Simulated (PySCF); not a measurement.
**CH₉FS₂Si₃: density, localisation and related maps**

```xyz
16

C     3.8239    0.2152    0.1041
S     2.1964    0.8451    0.6174
Si    1.1387    0.4613   -1.1956
S    -0.8879    1.1070   -1.0698
Si   -1.8699   -0.3260    0.2260
F    -0.9280   -0.5368    1.5211
Si   -3.9159    0.5145    0.8669
H     4.4920    0.3502    0.9478
H     4.1835    0.7810   -0.7494
H     3.7488   -0.8388   -0.1441
H     1.1855   -0.9681   -1.4777
H     1.6883    1.2623   -2.2750
H    -1.6951   -1.6188   -0.4254
H    -4.7388    0.8283   -0.3011
H    -4.6154   -0.5143    1.6430
H    -3.8137    1.7143    1.7004
```

Geometry: GFN2-xTB.

Method: PySCF 2.14.0, PBE0/pcSseg-1, SCF density, gas phase, non-relativistic.

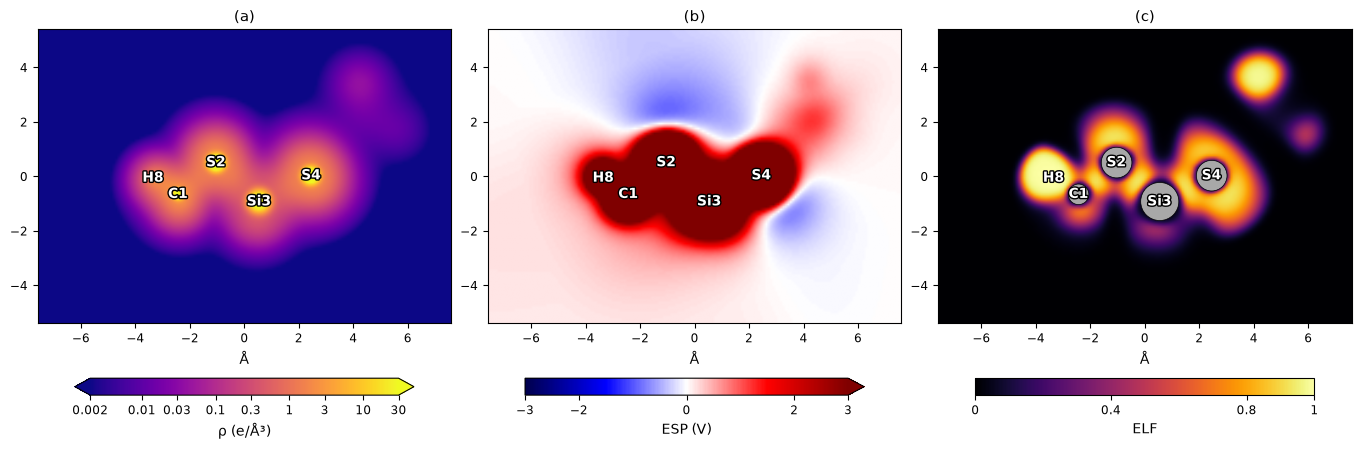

Figure 1. (a) total electron density; (b) molecular electrostatic potential; (c) electron localisation function on the plane of atoms S2, C1 and H8. Grey discs cover the atomic cores in the ELF map.

Read the bonding off the picture.

Answer. The section cuts through C, S, Si and H sites.
C–S (1.82 Å): the density is about 1.2 e/Å³ at the midpoint; the ELF peaks at about 0.90 between the atoms: a covalent bond.
Si–S (2.13 Å): ρ at the midpoint is about 0.83 e/Å³; the ELF peaks at about 0.90 between the atoms (localised, covalent bonding).
C–H (1.08 Å): ρ at the midpoint is about 2 e/Å³; the ELF climbs to about 1 towards the hydrogen, as it does in any bond to H: a covalent bond by its length.
The ELF also peaks beside S4 and S2, away from the bonds: lone-pair regions.
In this plane, outside the dense part of the molecule, the potential is most negative (−0.9 V) near S2.

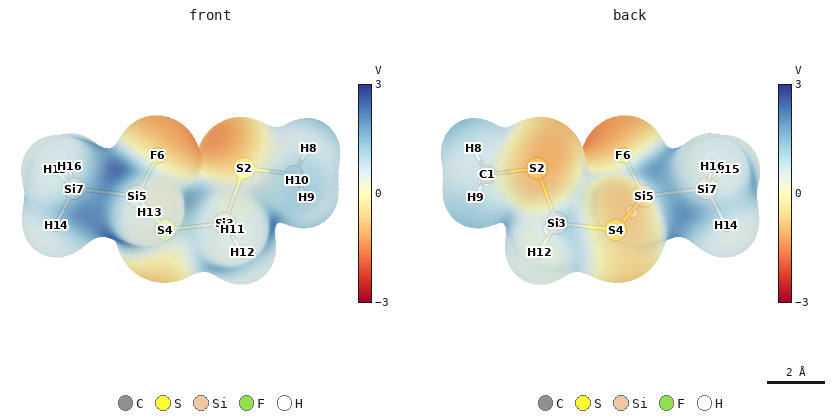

Figure 2. The electrostatic potential painted on the density surface at 0.004 e/bohr³, seen from the front and from behind; red is negative and blue positive.

Where is the surface potential most negative and most positive?

Answer. The most negative region (about −1.5 V, or −35 kcal/mol for a unit charge) lies over S2 and F6, the most positive (about +2.5 V, or +58 kcal/mol for a unit charge) over Si5.

How polar is the molecule by this calculation?

Answer. Its dipole moment is 1.75 D.

The PBE0/pcSseg-1 NMR shielding run behind this (16 atoms in its input) took 71 s (wall time) on one thread of Intel Xeon Platinum 8259CL, with a peak memory of 0.89 GiB. The host was shared with other jobs.
